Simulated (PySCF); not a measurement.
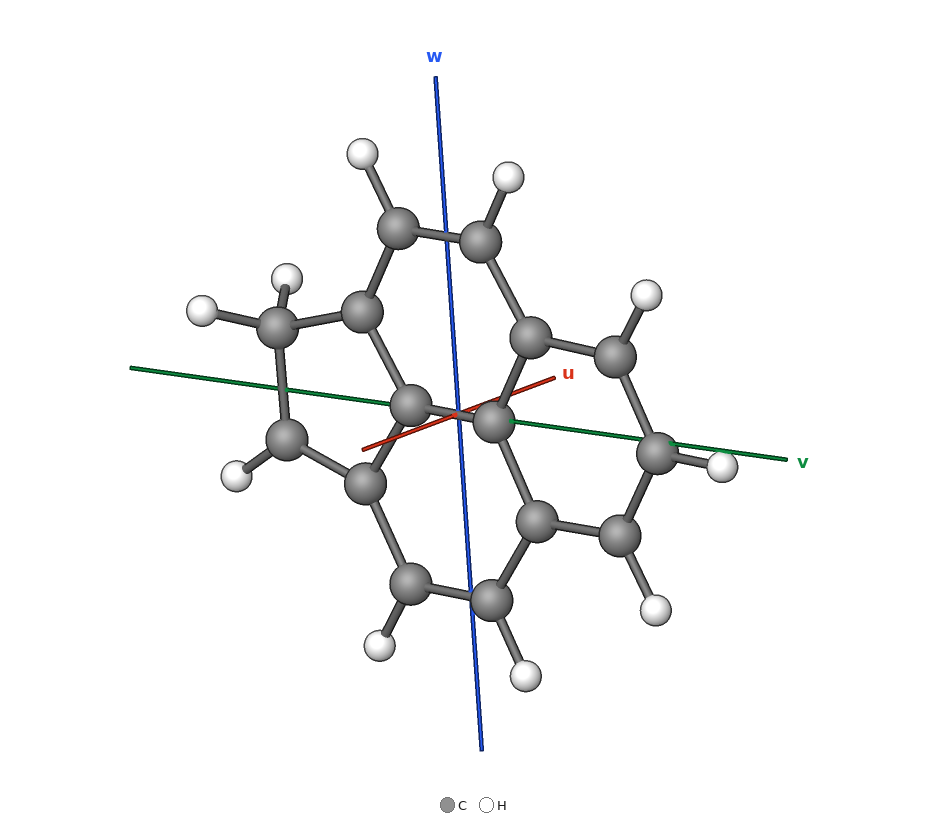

The lines u, v and w are the principal axes of the static dipole polarisability. Computed geometry: GFN2-xTB optimisation. No frequency run is at hand to confirm it as a minimum. Method: PBE0/def2-SVP (PySCF 2.14.0).

Along which axis is the molecule most polarisable, and along which least?

Answer. Most along v, least along u.

Give the three principal values.

Answer. u 66.8, v 247.5, w 177.7 bohr³; mean 164.0, anisotropy 157.9 bohr³.

Run time: the TDDFT PBE0/def2-SVP run behind this (25 atoms in its input) needed 38 s of wall time on one thread of Arm Neoverse V2, with a peak memory of 0.56 GiB. The host was shared with other jobs, which can slow a run.
